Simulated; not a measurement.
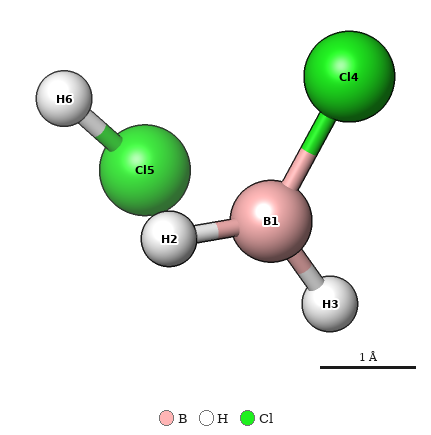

*The structure as given in the input (ball-and-stick view, seen at a tilt; atoms are numbered from 1 in the order of the input).*

Bond lengths as drawn: B–Cl 1.76 Å, B–H 1.21 Å and Cl–H 1.30 Å.

# BH₃Cl₂: nudged elastic band

System: BH₃Cl₂.
Method: RKS PBE-D4/def2-SVP.

One setting was made poor on purpose. It belongs to a series of runs on one base structure; here: band between the two ends. Figures and captions count atoms from 1; the log counts them from 0 in places.

The input:
```yaml
crystal:
  periodic: [false, false, false]
  atoms:
    - { symbol: B, position_ang: [0.009817, 0.261794, -0.069565] }
    - { symbol: H, position_ang: [0.111723, 0.714385, 1.05075] }
    - { symbol: H, position_ang: [0.961261, 0.013219, -0.776552] }
    - { symbol: Cl, position_ang: [-1.594219, 0.252661, -0.802016] }
    - { symbol: Cl, position_ang: [0.18865, -2.226927, 1.006059] }
    - { symbol: H, position_ang: [-0.652433, -1.914933, 1.946024] }
basis:
  gaussian: { orbitals: def2-SVP }
hamiltonian:
  xc: pbe
  dispersion: d4
neb:
  order_check: false
  images: 7
  f_tol: 0.05
  max_iterations: 60
  spring: 50.0
  final_atoms:
    - { symbol: B, position_ang: [0.00954027, -0.64398971, -0.60817988] }
    - { symbol: H, position_ang: [-0.44334913, 0.31941226, 2.35271475] }
    - { symbol: H, position_ang: [1.04340154, -0.01980619, -0.55653587] }
    - { symbol: Cl, position_ang: [-1.4785595, 0.17707014, -1.01982916] }
    - { symbol: Cl, position_ang: [0.01812092, -2.36246535, -0.28044731] }
    - { symbol: H, position_ang: [-0.1243551, -0.37002215, 2.46697746] }
  initial_path:
    images:
      - { positions_ang: [[0.009817, 0.261794, -0.069565], [0.111723, 0.714385, 1.05075], [0.961261, 0.013219, -0.776552], [-1.594219, 0.252661, -0.802016], [0.18865, -2.226927, 1.006059], [-0.652433, -1.914933, 1.946024]] }
      - { positions_ang: [[0.00295278, 0.19857546, -0.05112382], [0.08206861, 0.53391843, 1.17408122], [0.97299544, 0.02164768, -0.7318145], [-1.60419728, 0.18182303, -0.8302664], [0.08472139, -2.1794106, 0.92080096], [-0.51374193, -1.65635501, 1.87302254]] }
      - { positions_ang: [[-0.00391144, 0.13535692, -0.03268265], [0.05241423, 0.35345187, 1.29741244], [0.98472987, 0.03007636, -0.687077], [-1.61417557, 0.11098507, -0.8585168], [-0.01920723, -2.1318942, 0.83554292], [-0.37505086, -1.39777702, 1.80002109]] }
      - { positions_ang: [[-0.01077566, 0.07213838, -0.01424147], [0.02275984, 0.1729853, 1.42074366], [0.99646431, 0.03850504, -0.6423395], [-1.62415385, 0.0401471, -0.8867672], [-0.12313584, -2.0843778, 0.75028488], [-0.23635979, -1.13919903, 1.72701963]] }
      - { positions_ang: [[-0.01763989, 0.00891983, 0.00419971], [-0.00689455, -0.00748126, 1.54407488], [1.00819874, 0.04693372, -0.597602], [-1.63413213, -0.03069086, -0.9150176], [-0.22706446, -2.0368614, 0.66502683], [-0.09766872, -0.88062103, 1.65401817]] }
      - { positions_ang: [[-0.01084485, -0.15430755, -0.14889519], [-0.11600819, 0.07424212, 1.74623485], [1.01699944, 0.03024874, -0.58733547], [-1.59523897, 0.02124939, -0.94122049], [-0.16576811, -2.11826239, 0.4286583], [-0.10434032, -0.75297131, 1.857258]] }
      - { positions_ang: [[-0.00404981, -0.31753494, -0.30199008], [-0.22512184, 0.1559655, 1.94839482], [1.02580014, 0.01356377, -0.57706893], [-1.55634581, 0.07318964, -0.96742338], [-0.10447177, -2.19966337, 0.19228976], [-0.11101191, -0.62532159, 2.06049782]] }
      - { positions_ang: [[0.00274523, -0.48076232, -0.45508498], [-0.33423548, 0.23768888, 2.15055478], [1.03460084, -0.00312121, -0.5668024], [-1.51745266, 0.12512989, -0.99362627], [-0.04317542, -2.28106436, -0.04407877], [-0.11768351, -0.49767187, 2.26373764]] }
      - { positions_ang: [[0.00954027, -0.64398971, -0.60817988], [-0.44334913, 0.31941226, 2.35271475], [1.04340154, -0.01980619, -0.55653587], [-1.4785595, 0.17707014, -1.01982916], [0.01812092, -2.36246535, -0.28044731], [-0.1243551, -0.37002215, 2.46697746]] }
```

Run on 1 thread of Arm Neoverse V2, 24 GiB of memory available, shared host.

Launched with:
```bash
dft run input.yaml --threads 1 --pin off --max-ram 2048MiB --backend cpu --events-out ev --progress --plain --runs-dir out
```

Output:
```
Engine: dft, aarch64-unknown-linux-gnu
Functional definition: PBE
  parameter kappa = 0.804
  parameter beta = 0.06672455060314922
  exchange = pbe_x(kappa = kappa, mu = beta*pi^2/3)
  correlation = pbe_c(beta = beta)
718 factors; their error is unknown
mean field evaluation 1: about -25749.1420 eV, gradient 2.2e1 eV
mean field evaluation 2: about -25748.2465 eV, gradient 2.8e1 eV
mean field evaluation 4: about -25750.8831 eV, gradient 9.4e-1 eV
mean field evaluation 8: about -25750.8552 eV, gradient 1.2e-2 eV
mean field -25750.85516487 eV, -946.3264727523 hartree, gradient 2.6e-5 eV, S^2 0.000000; 0 other end points of the search recorded, 0 dependent functions left out
the calculation of the forces begins
reference -25750.85519328 eV, -946.3264737966 hartree; 21, 21 occupied and 44, 44 virtual orbitals, 718 factors
718 factors; their error is unknown
mean field evaluation 16: about -25749.4928 eV, gradient 2.7e1 eV
mean field -25751.63444224 eV, -946.3551106676 hartree, gradient 1.2e-5 eV, S^2 0.000000; 0 other end points of the search recorded, 0 dependent functions left out
[... from here on the field's lines of each further geometry are left out, up to the last ...]
NEB iter   1: max|band force component| = 4.057e0 eV/Å  barrier→ = 1.8407 eV  barrier← = 2.6220 eV  Δτ_max = 0.2000 Å  (218 SCF iters)
NEB iter   2: max|band force component| = 2.758e0 eV/Å  barrier→ = 0.6797 eV  barrier← = 1.4610 eV  Δτ_max = 0.1952 Å  (216 SCF iters)
NEB iter   3: max|band force component| = 1.709e0 eV/Å  barrier→ = 0.3055 eV  barrier← = 1.0868 eV  Δτ_max = 0.2000 Å  (204 SCF iters)
NEB iter   4: max|band force component| = 4.949e0 eV/Å  barrier→ = 0.5025 eV  barrier← = 1.2838 eV  Δτ_max = 0.1004 Å  (195 SCF iters)
NEB iter   5: max|band force component| = 1.709e0 eV/Å  barrier→ = 0.2985 eV  barrier← = 1.0798 eV  Δτ_max = 0.2000 Å  (189 SCF iters)
NEB iter   6: max|band force component| = 1.798e0 eV/Å  barrier→ = 0.2770 eV  barrier← = 1.0583 eV  Δτ_max = 0.0998 Å  (200 SCF iters)
NEB iter   7: max|band force component| = 1.306e0 eV/Å  barrier→ = 0.3286 eV  barrier← = 1.1099 eV  Δτ_max = 0.1010 Å  (177 SCF iters)
NEB iter   8: max|band force component| = 6.902e-1 eV/Å  barrier→ = 0.3028 eV  barrier← = 1.0841 eV  Δτ_max = 0.0971 Å  (185 SCF iters)
NEB iter   9: max|band force component| = 2.478e0 eV/Å  barrier→ = 0.2624 eV  barrier← = 1.0437 eV  Δτ_max = 0.0503 Å  (176 SCF iters)
NEB iter  10: max|band force component| = 6.008e-1 eV/Å  barrier→ = 0.2553 eV  barrier← = 1.0366 eV  Δτ_max = 0.0960 Å  (175 SCF iters)
NEB iter  11: max|band force component| = 1.736e0 eV/Å  barrier→ = 0.2317 eV  barrier← = 1.0130 eV  Δτ_max = 0.0505 Å  (180 SCF iters)
NEB iter  12: max|band force component| = 1.808e0 eV/Å  barrier→ = 0.2469 eV  barrier← = 1.0282 eV  Δτ_max = 0.0246 Å  (172 SCF iters)
NEB iter  13: max|band force component| = 7.387e-1 eV/Å  barrier→ = 0.2523 eV  barrier← = 1.0336 eV  Δτ_max = 0.0499 Å  (170 SCF iters)
NEB iter  14: max|band force component| = 4.647e-1 eV/Å  barrier→ = 0.2651 eV  barrier← = 1.0464 eV  CI = image 4  Δτ_max = 0.1008 Å  (177 SCF iters)
NEB iter  15: max|band force component| = 1.714e0 eV/Å  barrier→ = 0.3073 eV  barrier← = 1.0886 eV  CI = image 4  Δτ_max = 0.0493 Å  (178 SCF iters)
NEB iter  16: max|band force component| = 7.762e-1 eV/Å  barrier→ = 0.3173 eV  barrier← = 1.0986 eV  CI = image 4  Δτ_max = 0.0509 Å  (181 SCF iters)
NEB iter  17: max|band force component| = 1.992e-1 eV/Å  barrier→ = 0.3148 eV  barrier← = 1.0961 eV  CI = image 4  Δτ_max = 0.0981 Å  (177 SCF iters)
NEB iter  18: max|band force component| = 5.938e-1 eV/Å  barrier→ = 0.3133 eV  barrier← = 1.0946 eV  CI = image 4  Δτ_max = 0.0494 Å  (176 SCF iters)
NEB iter  19: max|band force component| = 3.402e-1 eV/Å  barrier→ = 0.3132 eV  barrier← = 1.0945 eV  CI = image 4  Δτ_max = 0.0492 Å  (155 SCF iters)
NEB iter  20: max|band force component| = 8.758e-2 eV/Å  barrier→ = 0.3131 eV  barrier← = 1.0944 eV  CI = image 4  Δτ_max = 0.0916 Å  (147 SCF iters)
NEB iter  21: max|band force component| = 2.660e0 eV/Å  barrier→ = 0.3131 eV  barrier← = 1.0944 eV  CI = image 4  Δτ_max = 0.0467 Å  (146 SCF iters)
NEB iter  22: max|band force component| = 1.115e0 eV/Å  barrier→ = 0.3131 eV  barrier← = 1.0944 eV  CI = image 4  Δτ_max = 0.0677 Å  (145 SCF iters)
NEB iter  23: max|band force component| = 2.371e-1 eV/Å  barrier→ = 0.3131 eV  barrier← = 1.0944 eV  CI = image 4  Δτ_max = 0.0157 Å  (141 SCF iters)
NEB iter  24: max|band force component| = 5.155e-2 eV/Å  barrier→ = 0.3131 eV  barrier← = 1.0944 eV  CI = image 4  Δτ_max = 0.0224 Å  (129 SCF iters)
NEB iter  25: max|band force component| = 1.068e-1 eV/Å  barrier→ = 0.3131 eV  barrier← = 1.0944 eV  CI = image 4  Δτ_max = 0.0112 Å  (124 SCF iters)
NEB iter  26: max|band force component| = 1.260e-1 eV/Å  barrier→ = 0.3131 eV  barrier← = 1.0944 eV  CI = image 4  Δτ_max = 0.0056 Å  (122 SCF iters)
the calculation of the forces begins
reference -25751.59371270 eV, -946.3536138846 hartree; 21, 21 occupied and 44, 44 virtual orbitals, 718 factors
718 factors; their error is unknown
mean field evaluation 1376: about -25750.5299 eV, gradient 5.4e-5 eV
mean field -25750.52994499 eV, -946.3145211422 hartree, gradient 2.1e-5 eV, S^2 0.000000; 1 other end points of the search recorded, 0 dependent functions left out
the calculation of the forces begins
reference -25750.52997004 eV, -946.3145220628 hartree; 21, 21 occupied and 44, 44 virtual orbitals, 718 factors
NEB iter  27: max|band force component| = 3.159e-2 eV/Å  barrier→ = 0.3131 eV  barrier← = 1.0944 eV  CI = image 4  Δτ_max = 0.0000 Å  (293 SCF iters)
```

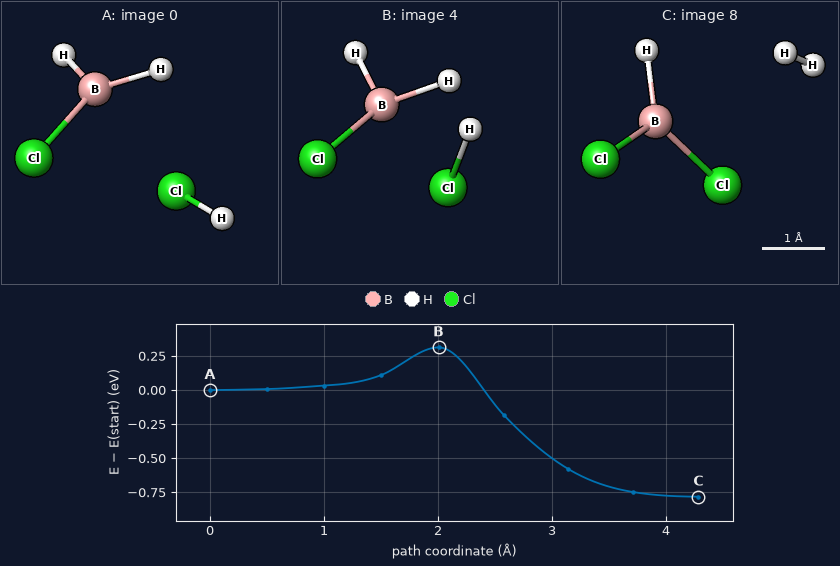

*Images of the last band (counted from 0; ball-and-stick, seen at a tilt) above the energy along the path; the line is a cubic interpolation that uses the forces.*

The highest image is number 4, 0.313 eV above the start and 1.094 eV above the end (the climbing image); the end lies 0.781 eV below the start. The path is 4.28 Å long. The band converged in 27 iterations.

```
Total energy: -25750.64230720 eV, -946.3186503774 hartree
Atom 0 at    -0.092768    -0.180070     0.086226 Å, force    -0.000026    -0.000113    -0.000247 eV/Å
Atom 1 at    -0.107675     0.231637     1.311519 Å, force    -0.000015     0.000134     0.000056 eV/Å
Atom 2 at     0.989562    -0.007305    -0.418257 Å, force     0.000060    -0.000054     0.000052 eV/Å
Atom 3 at    -1.601900     0.199890    -0.753821 Å, force    -0.000036     0.000025     0.000053 eV/Å
Atom 4 at    -0.047273    -2.241974     0.721332 Å, force     0.000049     0.000173    -0.000053 eV/Å
Atom 5 at    -0.115146    -0.901979     1.407702 Å, force    -0.000032    -0.000166     0.000139 eV/Å
Dipole moment:     0.095817     0.038627     0.281078 e Å
this run last wrote the band of iteration 27 to [file]
```

The last band as extended XYZ (Å, eV, eV/Å):
```
6
Properties=species:S:1:pos:R:3:forces:R:3 image=0 energy=-25750.95539
B     0.0098    0.2618   -0.0696    0.0088   0.0007   0.0054
H     0.1117    0.7144    1.0508    0.0019   0.0018   0.0000
H     0.9613    0.0132   -0.7766   -0.0024  -0.0021  -0.0026
Cl   -1.5942    0.2527   -0.8020   -0.0067  -0.0030   0.0012
Cl    0.1887   -2.2269    1.0061   -0.0065   0.0072   0.0157
H    -0.6524   -1.9149    1.9460    0.0048  -0.0045  -0.0196
6
Properties=species:S:1:pos:R:3:forces:R:3 image=1 energy=-25750.94775
B    -0.0376    0.2467   -0.0726    0.0013   0.0022  -0.0023
H    -0.0316    0.6181    1.0831    0.0043   0.0070  -0.0038
H     0.9708    0.0180   -0.7020   -0.0002   0.0014  -0.0048
Cl   -1.5661    0.3188   -0.9411   -0.0009  -0.0011   0.0003
Cl    0.0097   -2.3256    0.9294    0.0047   0.0071  -0.0025
H    -0.3204   -1.7758    2.0579   -0.0092  -0.0167   0.0131
6
Properties=species:S:1:pos:R:3:forces:R:3 image=2 energy=-25750.92251
B    -0.0779    0.2078   -0.0295    0.0001   0.0160  -0.0085
H    -0.1170    0.4886    1.1545   -0.0008   0.0146  -0.0098
H     0.9575    0.0094   -0.6223   -0.0028   0.0069  -0.0117
Cl   -1.5739    0.3199   -0.9330    0.0007   0.0101  -0.0107
Cl   -0.0431   -2.4562    0.9711    0.0029  -0.0114   0.0044
H    -0.1208   -1.4692    1.8140   -0.0001  -0.0362   0.0362
6
Properties=species:S:1:pos:R:3:forces:R:3 image=3 energy=-25750.84431
B    -0.0854    0.0831    0.0467    0.0034   0.1938  -0.0231
H    -0.1219    0.3608    1.2437   -0.0146   0.0766  -0.0358
H     0.9741   -0.0210   -0.5222   -0.0139   0.0113  -0.0663
Cl   -1.5884    0.2350   -0.8375    0.0054   0.0361  -0.0479
Cl   -0.0424   -2.3697    0.9116    0.0142  -0.0962   0.1054
H    -0.1113   -1.1880    1.5124    0.0054  -0.2217   0.0676
6
Properties=species:S:1:pos:R:3:forces:R:3 image=4 energy=-25750.64228
B    -0.0928   -0.1801    0.0862    0.0000  -0.0001  -0.0002
H    -0.1077    0.2316    1.3115    0.0000   0.0001   0.0001
H     0.9896   -0.0073   -0.4183    0.0001  -0.0001   0.0001
Cl   -1.6019    0.1999   -0.7538    0.0000   0.0000   0.0001
Cl   -0.0473   -2.2420    0.7213    0.0000   0.0002  -0.0001
H    -0.1151   -0.9020    1.4077    0.0000  -0.0002   0.0001
6
Properties=species:S:1:pos:R:3:forces:R:3 image=5 energy=-25751.13589
B    -0.0801   -0.4637    0.0057    0.0186  -0.5274  -0.1735
H    -0.1355    0.2027    1.4439    0.0088   0.0373   0.1652
H     0.9780    0.0461   -0.2966   -0.0390  -0.0120   0.1174
Cl   -1.5668    0.2113   -0.7100    0.0334  -0.0491   0.0695
Cl   -0.0288   -2.2823    0.3729   -0.0042  -0.0476  -0.4490
H    -0.1420   -0.6139    1.5387   -0.0176   0.5987   0.2705
6
Properties=species:S:1:pos:R:3:forces:R:3 image=6 energy=-25751.53465
B    -0.0561   -0.5729   -0.2428    0.0145  -0.1146  -0.2245
H    -0.1938    0.2485    1.7317   -0.0251   0.0868   0.2280
H     0.9780    0.0513   -0.2803   -0.0057  -0.0371  -0.0301
Cl   -1.5472    0.1997   -0.7633    0.0059  -0.0415  -0.0528
Cl   -0.0154   -2.3121    0.0785   -0.0097  -0.0315  -0.1879
H    -0.1407   -0.5142    1.8310    0.0200   0.1378   0.2673
6
Properties=species:S:1:pos:R:3:forces:R:3 image=7 energy=-25751.70292
B    -0.0263   -0.6129   -0.4416   -0.0024  -0.0376  -0.0426
H    -0.3031    0.2930    2.0468   -0.0191   0.0320   0.0714
H     0.9965    0.0260   -0.3670   -0.0063  -0.0094  -0.0324
Cl   -1.5176    0.1815   -0.9006    0.0212  -0.0190  -0.0251
Cl    0.0055   -2.3396   -0.1336   -0.0067   0.0222  -0.0508
H    -0.1302   -0.4477    2.1507    0.0133   0.0118   0.0795
6
Properties=species:S:1:pos:R:3:forces:R:3 image=8 energy=-25751.73669
B     0.0095   -0.6440   -0.6082    0.0196   0.0105   0.0035
H    -0.4433    0.3194    2.3527   -0.0031   0.0016   0.0009
H     1.0434   -0.0198   -0.5565   -0.0079  -0.0064  -0.0047
Cl   -1.4786    0.1771   -1.0198   -0.0056  -0.0025  -0.0023
Cl    0.0181   -2.3625   -0.2804   -0.0050  -0.0018  -0.0019
H    -0.1244   -0.3700    2.4670    0.0021  -0.0014   0.0046
```

Summary:

```json
{"quantity": "outcome", "value": "converged"}
{"quantity": "highest image above the start", "value": "0.313 eV"}
{"quantity": "highest image above the end", "value": "1.094 eV"}
{"quantity": "wall time", "value": "3.5 min"}
{"quantity": "peak memory", "value": "0.11 GiB"}
```

Notes:

A deliberately poor setting: spring. Whether the highest image is a saddle point, and of what order, was not checked.
